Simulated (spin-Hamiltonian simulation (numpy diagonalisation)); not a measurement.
# A spin-3/2 vacancy: a simulated EPR spectrum

The curve is the simulated first-derivative EPR signal of a vacancy with spin 3/2 in a powder at 9.6 GHz. The parameters are chosen ones, not those of a real sample.

Parameters: spin S = 3/2; g = 2.0024; D = 12.5 MHz; A⊥(¹³C) = 48.7 MHz and A∥(¹³C) = 116 MHz for the 1.1 % of C atoms that are ¹³C; one neighbouring Na atom with an isotropic coupling of 51.4 MHz and a dipolar one of 0.230 MHz to ²³Na; line width 1.5 mT from peak to peak.

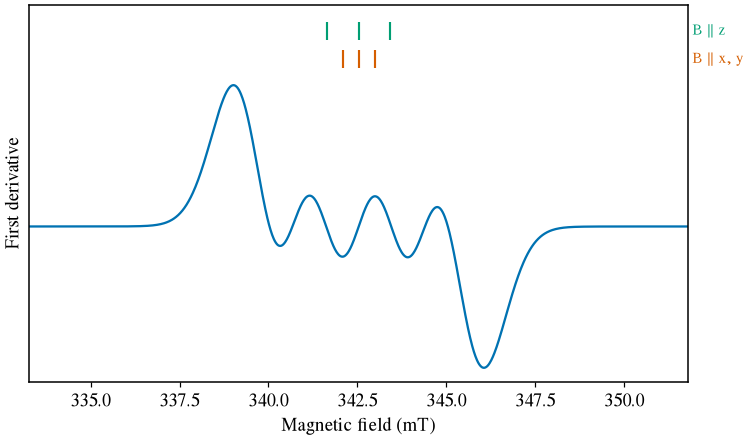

The marks above the curve show where single crystallites absorb with the field along the named axis, hyperfine splitting left out, without the splitting by neighbouring nuclei.

**How does the size of D show in the marks for a field along z?** The three marks are 0.9 mT apart. Their step is 2|D|/(g μ_B), so |D| = 12.5 MHz.
